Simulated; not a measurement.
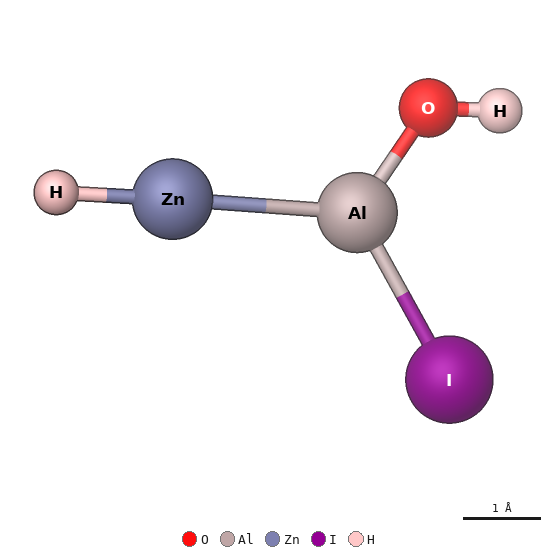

Depth is shown by fading: the farther an atom, the more it takes the colour of the background. Computed geometry: PBE0-D4/def2-TZVP optimisation. Masses are those of the most abundant isotopes; constants are for the rigid equilibrium geometry.

Q: Classify the rotor and give the rotational constants (MHz).

A: An asymmetric top (Cs): A = 3271, B = 594, C = 503 MHz. Ray's parameter κ is −0.93, close to the prolate limit.

Time and hardware: the PBE0-D4/def2-TZVP relaxation behind this took 37 s of wall time on one NVIDIA H100 GPU, with 2 threads of AMD EPYC 7R13. Shared host and GPU; development build.
